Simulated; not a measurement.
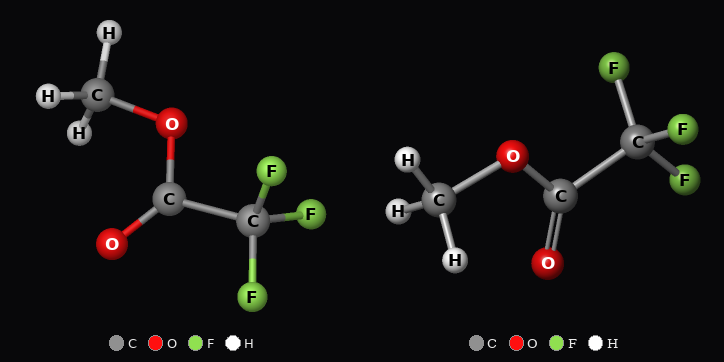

Source: calculation with the program.

Two views of one molecule.

Describe the molecule.

The molecule is C₃H₃F₃O₂. As SMILES it reads `COC(=O)C(F)(F)F`. It has no ring. Among its groups: ester, C–F bond. Coordination: 2 C tetrahedral; 1 O bent; 1 C trigonal planar.

Time and hardware: the run behind this (11 atoms in its input) took 18 s on 2 threads of AMD EPYC 7R13. The host was shared, and the program was a development build.
